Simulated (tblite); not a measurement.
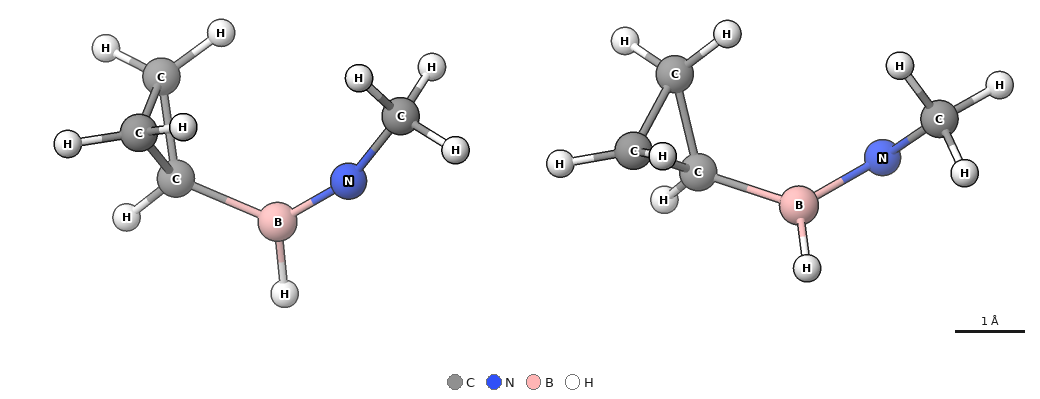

Two geometries of C4H9BN (multiplicity 2), drawn at one scale. One is the start of a relaxation, the other its converged end. The picture is a ball-and-stick view, seen face on.

Theory: GFN2-xTB geometry optimisation, gas phase (tblite). 

Q: Which of the two is the end point?

A: The left one is the relaxed one. The largest move after the best rigid fit is that of an H atom, 1.68 Å. By element the largest moves are H 1.68 Å, N 0.87 Å, C 0.47 Å, B 0.45 Å. Among the contacts that change: B–N 1.531 → 1.312 Å, C–N 1.459 → 1.385 Å, C–H 1.122 → 1.080 Å, C–H 1.123 → 1.101 Å. Among the angles between lasting bonds that change: C–N–B 109.9° → 160.4°, H–C–H 122.1° → 113.3°, H–C–H 121.9° → 113.5°. Groups turn about B–N by about 120°, B–C by about 85°. The energy falls by 146.2 kJ/mol in 113 geometry steps.

Run time: the GFN2-xTB geometry optimisation behind this (15 atoms in its input) took 0.42 s of wall time on one thread of Arm Neoverse V2, with a peak memory of 0.18 GiB. The host was shared with other jobs.
